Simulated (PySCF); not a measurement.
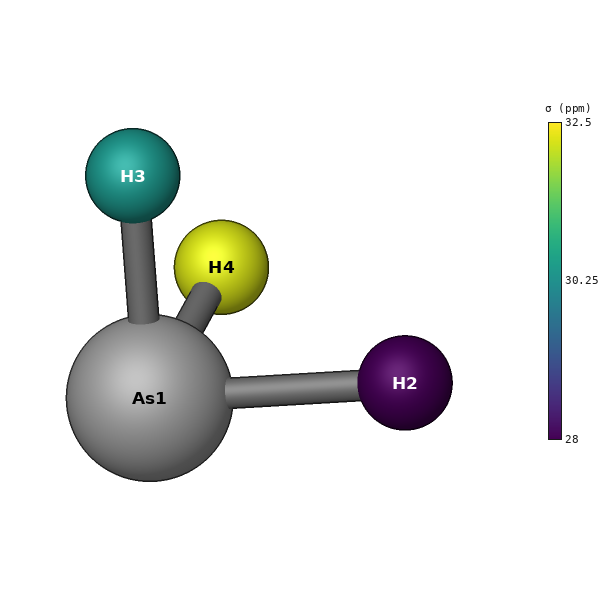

Atoms are coloured by their isotropic NMR shieldings (H only, the others grey). Geometry: a frame of a GFN2-xTB molecular-dynamics simulation, not a minimum. Method: GIAO PBE0/pcSseg-1 NMR shielding, non-relativistic, gas phase (PySCF 2.14.0).

Give the isotropic NMR shieldings of the H atoms atom by atom.

```
atom  σ (ppm)
  H2    28.01
  H3    30.36
  H4    32.22
```

The PBE0/pcSseg-1 NMR shielding run behind this (4 atoms in its input) took 3.1 s on one thread (processor not recorded).
